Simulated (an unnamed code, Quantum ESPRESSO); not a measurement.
# AlPt in the L11 ordering: electron–phonon coupling with Quantum ESPRESSO, part 2 of 5

Each step names its level of theory.

So far. Step 2 (Tight relaxation): The largest force is now zero by symmetry and the largest stress component 0.0046 GPa. Step 3 (Second program, ground state): With these potentials, mesh and smearing the cell is at -0.68 GPa. The relaxed cell has a = 2.893, c = 12.140 Å (conventional setting).

The structure was built from a prototype and need not be the compound's stable phase.

## (4) Phonons and couplings with ph.x: Gaussian smearing of 0.2 eV

Level of this step: DFT PBEsol, scalar-relativistic, plane waves, GBRV ultrasoft pseudopotentials (Quantum ESPRESSO).

ph.x gives each mode's frequency and linewidth; λ of a mode follows from Gaussian double-delta sums over the k mesh, here at four widths.

Contents of ph.in:

```
phonons and couplings
 &inputph
    prefix='x',
    outdir='./tmp',
    tr2_ph=1.0d-15,
    fildyn='x.dyn',
    fildvscf='dvscf',
    ldisp=.true.,
    nq1=2,
    nq2=2,
    nq3=2,
    electron_phonon='simple',
    el_ph_ngauss=0,
    el_ph_sigma=0.00734986,
    el_ph_nsigma=4,
    alpha_mix(1)=0.5,
    amass(1)=26.9815,
    amass(2)=195.084,
 /
```

On the command line:

```
$ OMP_NUM_THREADS=1 mpirun -n 4 ph.x -nk 4 -in ph.in > ph.x.log
```

The program printed:

```text
[banner, memory and clock lines left out]
Program PHONON v.7.5

     ./tmp/x.save/

     IMPORTANT: XC functional enforced from input :
     Exchange-correlation= PBESOL
                           (   1   4  10   8   0   0   0)
     Any further DFT definition will be discarded
     Please, verify this is what you really want

     G-vector sticks info

     negative rho (up, down):  1.752E-01 0.000E+00
     Reading collected, re-writing distributed wavefunctions in ./tmp/

     Dynamical matrices for ( 2, 2, 2)  uniform grid of q-points
     (   4 q-points):
       N         xq(1)         xq(2)         xq(3)
       1   0.000000000   0.000000000   0.000000000
       2   0.252610203   0.252610203  -0.817514181
       3   0.505220407  -0.564903977  -0.564903977
       4  -0.312293774  -0.312293774  -0.312293774

     Number and degeneracy of irreps per q-point
       N         xq(1)         xq(2)         xq(3)   N irreps
       1   0.000000000   0.000000000   0.000000000       4
        1   1   2   2
       2   0.252610203   0.252610203  -0.817514181       6
     No degeneracy
       3   0.505220407  -0.564903977  -0.564903977       6
     No degeneracy
       4  -0.312293774  -0.312293774  -0.312293774       4
        1   2   1   2

     Saving dvscf to file. Distribute only q points, not irreducible representations.

     Calculation of q =    0.0000000   0.0000000   0.0000000

     phonons and couplings

     bravais-lattice index     =            0
     lattice parameter (alat)  =       8.2730  a.u.
     unit-cell volume          =     197.9097 (a.u.)^3
     number of atoms/cell      =            2
     number of atomic types    =            2
     kinetic-energy cut-off    =      45.0000  Ry
     charge density cut-off    =     360.0000  Ry
     convergence threshold     =      1.0E-15
     beta                      =       0.5000
     number of iterations used =            4
     Exchange-correlation= PBESOL
                           (   1   4  10   8   0   0   0)

     celldm(1)=    8.27300  celldm(2)=    0.00000  celldm(3)=    0.00000
     celldm(4)=    0.00000  celldm(5)=    0.00000  celldm(6)=    0.00000

     crystal axes: (cart. coord. in units of alat)
               a(1) = (  0.8452  0.3779  0.3779 )
               a(2) = (  0.3779  0.8452  0.3779 )
               a(3) = (  0.3779  0.3779  0.8452 )

     reciprocal axes: (cart. coord. in units 2 pi/alat)
               b(1) = (  1.6350 -0.5052 -0.5052 )
               b(2) = ( -0.5052  1.6350 -0.5052 )
               b(3) = ( -0.5052 -0.5052  1.6350 )

     Atoms inside the unit cell:

     Cartesian axes

     site n.  atom      mass           positions (alat units)
        1  Al     26.9815   tau(    1) = (    0.00000    0.00000    0.00000  )
        2  Pt    195.0840   tau(    2) = (    0.80053    0.80053    0.80053  )

     Computing dynamical matrix for
                    q = (   0.0000000   0.0000000   0.0000000 )

     13 Sym.Ops. (with q -> -q+G )

     G cutoff =  624.1210  (  22889 G-vectors)     FFT grid: ( 50, 50, 50)
     G cutoff =  312.0605  (   8091 G-vectors)  smooth grid: ( 36, 36, 36)

     number of k points=    65  Gaussian smearing, width (Ry)=  0.0147

     PseudoPot. # 1 for Al read from file:
     ./pseudo/Al.upf
     Pseudo is Ultrasoft + core correction, Zval =  3.0
     Using radial grid of  893 points,  3 beta functions with:
                l(1) =   0
                l(2) =   1
                l(3) =   2
     Q(r) pseudized with  8 coefficients,  rinner =    0.900   0.900   0.900
                                                       0.900   0.900

     PseudoPot. # 2 for Pt read from file:
     ./pseudo/Pt.upf
     Pseudo is Ultrasoft + core correction, Zval = 16.0
     Using radial grid of  985 points,  6 beta functions with:
                l(1) =   0
                l(2) =   0
                l(3) =   1
                l(4) =   1
                l(5) =   2
                l(6) =   2
     Q(r) pseudized with  8 coefficients,  rinner =    1.300   1.300   1.300
                                                       1.300   1.300

     Mode symmetry, D_3d (-3m)  point group:

     Atomic displacements:
     There are    4 irreducible representations

     Representation     1      1 modes -  To be done

     Representation     2      1 modes -  To be done

     Representation     3      2 modes -  To be done

     Representation     4      2 modes -  To be done

     Alpha used in Ewald sum =   2.8000

     negative rho (up, down):  1.752E-01 0.000E+00

     Representation #   1 mode #   1

     Self-consistent Calculation

     Pert. #  1: Fermi energy shift (Ry) =     0.0000E+00     0.0000E+00

      thresh= 1.000E-02 alpha_mix =  0.500 |ddv_scf|^2 =  9.007E-07

     Pert. #  1: Fermi energy shift (Ry) =     2.7573E-25     0.0000E+00

      thresh= 9.491E-05 alpha_mix =  0.500 |ddv_scf|^2 =  1.730E-07

     Pert. #  1: Fermi energy shift (Ry) =     6.8932E-26     0.0000E+00

      thresh= 4.160E-05 alpha_mix =  0.500 |ddv_scf|^2 =  7.120E-09

     Pert. #  1: Fermi energy shift (Ry) =     0.0000E+00     0.0000E+00

      thresh= 8.438E-06 alpha_mix =  0.500 |ddv_scf|^2 =  1.580E-11

     Pert. #  1: Fermi energy shift (Ry) =     1.7233E-26     0.0000E+00

      thresh= 3.975E-07 alpha_mix =  0.500 |ddv_scf|^2 =  1.410E-12

     Pert. #  1: Fermi energy shift (Ry) =     0.0000E+00     0.0000E+00

      thresh= 1.188E-07 alpha_mix =  0.500 |ddv_scf|^2 =  3.038E-14

     Pert. #  1: Fermi energy shift (Ry) =     0.0000E+00     0.0000E+00

      thresh= 1.743E-08 alpha_mix =  0.500 |ddv_scf|^2 =  2.056E-16

     End of self-consistent calculation

     Convergence has been achieved

     Representation #   2 mode #   2

     Self-consistent Calculation

     Pert. #  1: Fermi energy shift (Ry) =     0.0000E+00     0.0000E+00

      thresh= 1.000E-02 alpha_mix =  0.500 |ddv_scf|^2 =  1.038E-04

     Pert. #  1: Fermi energy shift (Ry) =     0.0000E+00     0.0000E+00

      thresh= 1.019E-03 alpha_mix =  0.500 |ddv_scf|^2 =  1.928E-05

     Pert. #  1: Fermi energy shift (Ry) =     0.0000E+00     0.0000E+00

      thresh= 4.391E-04 alpha_mix =  0.500 |ddv_scf|^2 =  6.346E-08

     Pert. #  1: Fermi energy shift (Ry) =     0.0000E+00     0.0000E+00

      thresh= 2.519E-05 alpha_mix =  0.500 |ddv_scf|^2 =  6.452E-10

     Pert. #  1: Fermi energy shift (Ry) =     0.0000E+00     0.0000E+00

      thresh= 2.540E-06 alpha_mix =  0.500 |ddv_scf|^2 =  2.776E-11

     Pert. #  1: Fermi energy shift (Ry) =     0.0000E+00     0.0000E+00

      thresh= 5.269E-07 alpha_mix =  0.500 |ddv_scf|^2 =  7.494E-13

     Pert. #  1: Fermi energy shift (Ry) =     0.0000E+00     0.0000E+00

[...]
PseudoPot. # 2 for Pt read from file:
     ./pseudo/Pt.upf
     Pseudo is Ultrasoft + core correction, Zval = 16.0
     Using radial grid of  985 points,  6 beta functions with:
[...]
Q(r) pseudized with  8 coefficients,  rinner =    1.300   1.300   1.300
                                                       1.300   1.300

     atomic species   valence    mass     pseudopotential
     Al                3.00    26.98150     Al( 1.00)
     Pt               16.00   195.08400     Pt( 1.00)

     12 Sym. Ops., with inversion, found

   Cartesian axes

     site n.     atom                  positions (alat units)
         1        Al     tau(   1) = (   0.0000000   0.0000000   0.0000000  )
         2        Pt     tau(   2) = (   0.8005283   0.8005283   0.8005283  )

     number of k points=   130  Gaussian smearing, width (Ry)=  0.0147

     Number of k-points >= 100: set verbosity='high' to print them.

     Dense  grid:    22889 G-vectors     FFT dimensions: (  50,  50,  50)

     Smooth grid:     8091 G-vectors     FFT dimensions: (  36,  36,  36)

     The potential is recalculated from file :
     ./tmp/_ph0/x.q_4/x.save/charge-density

     negative rho (up, down):  1.752E-01 0.000E+00
     Starting wfcs are   16 atomic +    3 random wfcs

     Band Structure Calculation
     Davidson diagonalization with overlap

     ethr =  5.26E-11,  avg # of iterations = 17.0

     End of band structure calculation

     Number of k-points >= 100: set verbosity='high' to print the bands.

     the Fermi energy is    16.2598 ev

     Writing config to output data dir ./tmp/_ph0/x.q_4/x.save/ :
     XML data file

     phonons and couplings

     bravais-lattice index     =            0
     lattice parameter (alat)  =       8.2730  a.u.
     unit-cell volume          =     197.9097 (a.u.)^3
     number of atoms/cell      =            2
     number of atomic types    =            2
     kinetic-energy cut-off    =      45.0000  Ry
     charge density cut-off    =     360.0000  Ry
     convergence threshold     =      1.0E-15
     beta                      =       0.5000
     number of iterations used =            4
     Exchange-correlation= PBESOL
                           (   1   4  10   8   0   0   0)

     celldm(1)=    8.27300  celldm(2)=    0.00000  celldm(3)=    0.00000
     celldm(4)=    0.00000  celldm(5)=    0.00000  celldm(6)=    0.00000

     crystal axes: (cart. coord. in units of alat)
               a(1) = (  0.8452  0.3779  0.3779 )
               a(2) = (  0.3779  0.8452  0.3779 )
               a(3) = (  0.3779  0.3779  0.8452 )

     reciprocal axes: (cart. coord. in units 2 pi/alat)
               b(1) = (  1.6350 -0.5052 -0.5052 )
               b(2) = ( -0.5052  1.6350 -0.5052 )
               b(3) = ( -0.5052 -0.5052  1.6350 )

     Atoms inside the unit cell:

     Cartesian axes

     site n.  atom      mass           positions (alat units)
        1  Al     26.9815   tau(    1) = (    0.00000    0.00000    0.00000  )
        2  Pt    195.0840   tau(    2) = (    0.80053    0.80053    0.80053  )

     Computing dynamical matrix for
                    q = (  -0.3122938  -0.3122938  -0.3122938 )

     13 Sym.Ops. (with q -> -q+G )

     G cutoff =  624.1210  (  22889 G-vectors)     FFT grid: ( 50, 50, 50)
     G cutoff =  312.0605  (   8091 G-vectors)  smooth grid: ( 36, 36, 36)

     number of k points=   130  Gaussian smearing, width (Ry)=  0.0147

     PseudoPot. # 1 for Al read from file:
     ./pseudo/Al.upf
     Pseudo is Ultrasoft + core correction, Zval =  3.0
     Using radial grid of  893 points,  3 beta functions with:
[...]
l(2) =   1
                l(3) =   2
     Q(r) pseudized with  8 coefficients,  rinner =    0.900   0.900   0.900
                                                       0.900   0.900

     PseudoPot. # 2 for Pt read from file:
     ./pseudo/Pt.upf
     Pseudo is Ultrasoft + core correction, Zval = 16.0
     Using radial grid of  985 points,  6 beta functions with:
                l(1) =   0
                l(2) =   0
                l(3) =   1
                l(4) =   1
                l(5) =   2
                l(6) =   2
     Q(r) pseudized with  8 coefficients,  rinner =    1.300   1.300   1.300
                                                       1.300   1.300

     Mode symmetry, D_3d (-3m)  point group:

     Atomic displacements:
     There are    4 irreducible representations

     Representation     1      1 modes -  To be done

     Representation     2      2 modes -  To be done

     Representation     3      1 modes -  To be done

     Representation     4      2 modes -  To be done

     Alpha used in Ewald sum =   2.8000

     negative rho (up, down):  1.752E-01 0.000E+00

     Representation #   1 mode #   1

     Self-consistent Calculation

[...]
End of self-consistent calculation

     Convergence has been achieved

     Representation #   2 modes #   2   3

     Self-consistent Calculation

[...]
End of self-consistent calculation

     Convergence has been achieved

     Representation #   3 mode #   4

     Self-consistent Calculation

[...]
thresh= 8.196E-09 alpha_mix =  0.500 |ddv_scf|^2 =  3.201E-15

      thresh= 5.658E-09 alpha_mix =  0.500 |ddv_scf|^2 =  2.339E-17

     End of self-consistent calculation

     Convergence has been achieved

     Representation #   4 modes #   5   6

     Self-consistent Calculation

      thresh= 1.000E-02 alpha_mix =  0.500 |ddv_scf|^2 =  1.937E-08

      thresh= 1.392E-05 alpha_mix =  0.500 |ddv_scf|^2 =  4.385E-09

      thresh= 6.622E-06 alpha_mix =  0.500 |ddv_scf|^2 =  1.085E-11

      thresh= 3.295E-07 alpha_mix =  0.500 |ddv_scf|^2 =  1.563E-13

      thresh= 3.954E-08 alpha_mix =  0.500 |ddv_scf|^2 =  2.318E-14

      thresh= 1.522E-08 alpha_mix =  0.500 |ddv_scf|^2 =  8.498E-16

     End of self-consistent calculation

     Convergence has been achieved

     Number of q in the star =    1
     List of q in the star:
          1  -0.312293774  -0.312293774  -0.312293774

     Diagonalizing the dynamical matrix

     q = (   -0.312293774  -0.312293774  -0.312293774 )

 **************************************************************************
     freq (    1) =       1.786199 [THz] =      59.581170 [cm-1]
     freq (    2) =       1.786199 [THz] =      59.581170 [cm-1]
     freq (    3) =       3.598193 [THz] =     120.022786 [cm-1]
     freq (    4) =       5.367449 [THz] =     179.038838 [cm-1]
     freq (    5) =       5.367449 [THz] =     179.038838 [cm-1]
     freq (    6) =      11.388418 [THz] =     379.876731 [cm-1]
 **************************************************************************

     Mode symmetry, D_3d (-3m)  point group:

     freq (   1-   2) =         59.6  [cm-1]   --> E_g  L_3
     freq (   3-   3) =        120.0  [cm-1]   --> A_1g L_1
     freq (   4-   5) =        179.0  [cm-1]   --> E_u  L_3'
     freq (   6-   6) =        379.9  [cm-1]   --> A_2u L_2'

     Gaussian Broadening:   0.007 Ry, ngauss=   0
     DOS =  2.375673 states/spin/Ry/Unit Cell at Ef= 16.268724 eV
     double delta at Ef =  0.062472
[...]
Gaussian Broadening:   0.015 Ry, ngauss=   0
     DOS =  3.241213 states/spin/Ry/Unit Cell at Ef= 16.259767 eV
     double delta at Ef = 21.696184
[...]
Gaussian Broadening:   0.022 Ry, ngauss=   0
     DOS =  3.773895 states/spin/Ry/Unit Cell at Ef= 16.245433 eV
     double delta at Ef = 45.552078
[...]
lambda(    5)=  0.0014   gamma=    0.15 GHz
     lambda(    6)=  0.0133   gamma=    6.21 GHz

     Gaussian Broadening:   0.029 Ry, ngauss=   0
     DOS =  4.151594 states/spin/Ry/Unit Cell at Ef= 16.234612 eV
     double delta at Ef = 55.399623
     lambda(    1)=  0.2852   gamma=    3.61 GHz
     lambda(    2)=  0.2852   gamma=    3.61 GHz
     lambda(    3)=  0.0159   gamma=    0.81 GHz
     lambda(    4)=  0.0020   gamma=    0.23 GHz
     lambda(    5)=  0.0020   gamma=    0.23 GHz
     lambda(    6)=  0.0345   gamma=   17.74 GHz
```

This step gave:

* highest frequency, solved or plainly interpolated: 379.9 cm⁻¹
* omega log against width: 15.49, 15.02, 13.99, 13.83 meV, at widths 0.1 to 0.4 eV

As ph.x prints them, no sum rule imposed; at the zone centre the sum is no linewidth. Double-delta sums:

```
  q1    q2    q3  star  mode  omega (meV)  lambda_q, sigma 0.1 eV  lambda_q, sigma 0.2 eV  lambda_q, sigma 0.3 eV  lambda_q, sigma 0.4 eV  half width at sigma 0.2 (meV)
   0     0     0     1     1        -0.95                       0                       0                       0                       0                              0
   0     0     0     1     2        -0.95                       0                       0                       0                       0                              0
   0     0     0     1     3       -0.639                       0                       0                       0                       0                              0
   0     0     0     1     4        20.33                       0                 2.00e-4                  0.0042                  0.0096                        8.27e-5
   0     0     0     1     5        20.33                       0                 2.00e-4                  0.0042                  0.0096                        8.27e-5
   0     0     0     1     6        39.04                       0                       0                 3.00e-4                 7.00e-4                              0
   0     0  -0.5     3     1        10.34                  0.0136                  0.1043                  0.1124                  0.1035                       0.008354
   0     0  -0.5     3     2        11.37                  0.0412                  0.0966                  0.0899                    0.09                       0.009347
   0     0  -0.5     3     3        20.56                  0.0068                  0.0129                  0.0101                  0.0094                       0.004053
   0     0  -0.5     3     4        27.78                  0.0094                  0.0223                  0.0221                  0.0192                        0.01286
   0     0  -0.5     3     5        39.45                  0.0338                  0.1559                  0.1424                  0.1178                         0.1816
   0     0  -0.5     3     6        40.53                  0.0127                  0.0361                  0.0317                  0.0282                        0.04433
   0  -0.5  -0.5     3     1        10.63                  0.0028                  0.1215                  0.1401                  0.1166                        0.01026
   0  -0.5  -0.5     3     2        10.69                  0.0858                  0.0703                  0.0548                  0.0474                       0.005997
   0  -0.5  -0.5     3     3        17.84                 2.00e-4                  0.0115                  0.0256                  0.0301                        0.00273
   0  -0.5  -0.5     3     4        26.47                 2.00e-4                  0.0039                  0.0054                  0.0052                       0.002068
   0  -0.5  -0.5     3     5        37.01                 1.00e-4                  0.0035                  0.0088                  0.0115                       0.003557
   0  -0.5  -0.5     3     6        40.69                       0                 1.00e-4                 3.00e-4                  0.0011                        8.27e-5
-0.5  -0.5  -0.5     1     1        7.387                 8.00e-4                  0.1702                  0.2806                  0.2852                       0.006948
-0.5  -0.5  -0.5     1     2        7.387                 8.00e-4                  0.1702                  0.2806                  0.2852                       0.006948
-0.5  -0.5  -0.5     1     3        14.88                       0                  0.0018                  0.0092                  0.0159                        2.89e-4
-0.5  -0.5  -0.5     1     4         22.2                       0                 5.00e-4                  0.0014                   0.002                        2.07e-4
-0.5  -0.5  -0.5     1     5         22.2                       0                 5.00e-4                  0.0014                   0.002                        2.07e-4
-0.5  -0.5  -0.5     1     6         47.1                       0                  0.0017                  0.0133                  0.0345                       0.002812
```

Mean over the q mesh without its centre; few wavevectors enter, so none of the widths can be taken as converged. Coupling constant λ, lambda against Gaussian width:

```
Gaussian width (eV)  coupling constant λ, lambda
              0.100                       0.0888
              0.200                        0.323
              0.300                        0.360
              0.400                        0.338
```

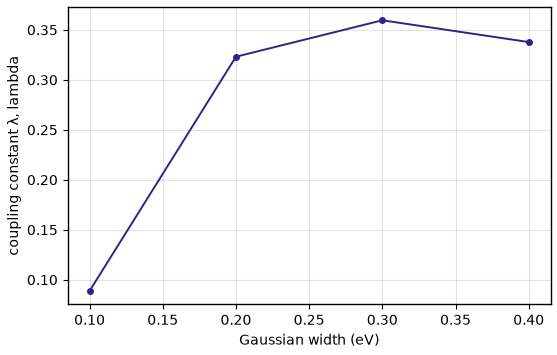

Coupling constant λ, lambda against Gaussian width.

λ runs from 0.0888 at 0.1 eV to 0.338 at 0.4 eV.

(Part 2 of 5 ends here.)

[Logs are printed without paths, hosts, clocks, repeated set-up lines and the standing remarks that a program may print on its own settings, such as how far it seeks lower states.]

[Hosts, paths, dates, database ids (printed as entryN), source tags and the programs' standing remarks are cut or masked in the printed files.]
